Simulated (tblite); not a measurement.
Frequency calculation of C6H11NSi

The run: frequency calculation of C6H11NSi. Method and program: GFN2-xTB harmonic vibrations, gas phase (tblite 0.8.0).

It belongs to a series of runs on one base structure; here: H on C replaced by ethynyl.

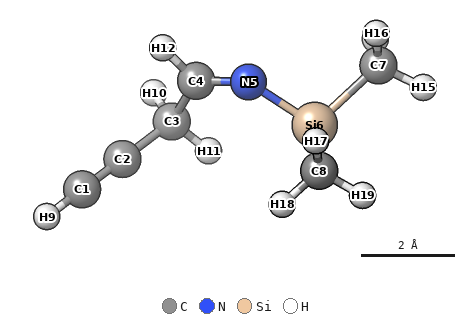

The structure (ball-and-stick view, seen at a tilt; atoms are numbered from 1 in the order of the input).

Input
```
{"job": {"kind": "ir", "xc": "GFN2-xTB", "basis": "xTB"}, "charge": 0, "multiplicity": 1}
C      3.914831     0.952098     0.214016
C      3.104778     0.136095    -0.117558
C      2.095265    -0.839022    -0.476098
C      1.099926    -0.939944     0.651138
N     -0.107371    -0.632438     0.622570
Si    -1.214739     0.039779    -0.512318
C     -2.734551    -1.089872    -0.407965
C     -1.577741     1.776066     0.163007
H      4.635360     1.666035     0.480704
H      2.573636    -1.811710    -0.624832
H      1.590190    -0.534083    -1.394371
H      1.518613    -1.307504     1.590881
H     -0.800364     0.157647    -1.928205
H     -2.520523    -2.085448    -0.783352
H     -3.554653    -0.686184    -0.992784
H     -3.075279    -1.191144     0.617366
H     -1.889647     1.734098     1.201621
H     -0.698431     2.410617     0.108924
H     -2.369104     2.254162    -0.405043
```

The first line tells a small driver script what to run in tblite; the rest is the geometry in Å.

Run on 1 CPU thread, shared host.

Launched with:
```bash
OMP_NUM_THREADS=1 python <driver script> task.json out
```

What the program printed
```
mode    cm-1     km/mol
  1      13.6      0.13
  2      32.7      0.50
  3      97.2      0.08
  4     102.6      0.18
  5     114.5      0.19
  6     139.7      0.46
  7     163.0      0.99
  8     192.4      1.29
  9     229.5      8.23
 10     291.4      0.74
 11     339.6     11.62
 12     441.9     13.47
 13     509.7     15.76
 14     638.2    101.45
 15     644.6     20.66
 16     652.3     44.79
 17     657.0     45.83
 18     683.9     92.24
 19     741.2      8.97
 20     767.2      9.17
 21     804.7      0.72
 22     830.5     21.94
 23     839.7    113.60
 24     849.2    203.92
 25     879.2    281.79
 26     939.5      3.98
 27    1003.8      6.88
 28    1044.0     29.21
 29    1126.0     19.07
 30    1239.1     11.87
 31    1333.9     16.11
 32    1370.9      7.71
 33    1374.3      7.27
 34    1417.3      5.07
 35    1488.3      0.12
 36    1491.7      0.08
 37    1493.3      0.01
 38    1497.7      0.05
 39    1774.1    343.72
 40    2099.6    370.90
 41    2291.9     23.81
 42    2913.9     62.96
 43    2945.0     17.06
 44    2989.1     28.27
 45    3043.0     30.74
 46    3045.5     21.90
 47    3047.4      0.33
 48    3050.4     35.06
 49    3050.4     58.66
 50    3051.4     38.55
 51    3398.9      8.59
```

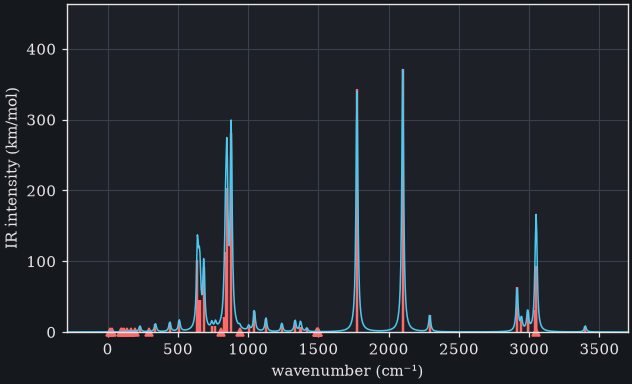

Harmonic infrared spectrum, unscaled: sticks (degenerate modes added up, dark ones marked on the axis) with a Lorentzian envelope of 16 cm⁻¹ full width, scaled to the tallest stick. 51 modes from 14 to 3399 cm⁻¹, none imaginary. The strongest line is at 2100 cm⁻¹ (371 km/mol).

Key numbers

- outcome: converged
- total energy: −626.3799 eV
- zero-point energy: 93.1730 kcal/mol
- wall time: 0.76 s
- peak memory: 0.18 GiB

Hardware used: one thread of Arm Neoverse V1. The machine was shared with other jobs.
